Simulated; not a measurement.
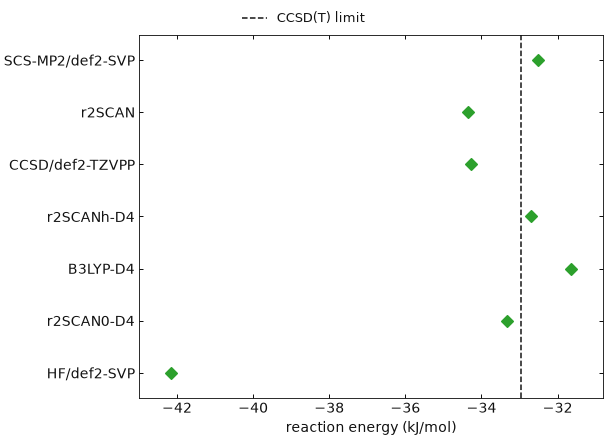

Electronic reaction energy of Si₂H₅SO₂Cl (O[SiH](O)S[SiH2]Cl) + HBr (Br) → SiH₃O₂Br (O[SiH](O)Br) + SiH₃SCl (S[SiH2]Cl) (SMILES in brackets) at several levels (functionals in def2-TZVPP unless a basis is named), isolated molecules at PBE0-D4 triple-zeta geometries, minima by their frequencies, no zero-point or thermal terms. The line is frozen-core CCSD(T) at the basis limit (MP2 extrapolated from triple and quadruple zeta, plus CCSD(T) less MP2 in a smaller set). No dispersion term is added to r2SCAN. The distance of SCS-MP2/def2-SVP, CCSD/def2-TZVPP and HF/def2-SVP to the limit includes basis error.

**Which level comes closest to the line (CCSD(T) limit), and which misses most?**

Closest r2SCANh-D4 (−32.7 kJ/mol), against −33.0 kJ/mol; farthest HF/def2-SVP (−42.2 kJ/mol).

**Give the values.**

| level | kJ/mol | less CCSD(T) limit |
| --- | --- | --- |
| SCS-MP2/def2-SVP | −32.5 | 0.4 |
| r2SCAN | −34.3 | −1.4 |
| CCSD/def2-TZVPP | −34.3 | −1.3 |
| r2SCANh-D4 | −32.7 | 0.3 |
| B3LYP-D4 | −31.7 | 1.3 |
| r2SCAN0-D4 | −33.3 | −0.4 |
| HF/def2-SVP | −42.2 | −9.2 |
| CCSD(T) limit | −33.0 | 0.0 |

Caveats: no scalar relativity up to krypton; outer-core shells are correlated without core-valence functions, which makes the correlated values less sure; one conformer of each flexible molecule.
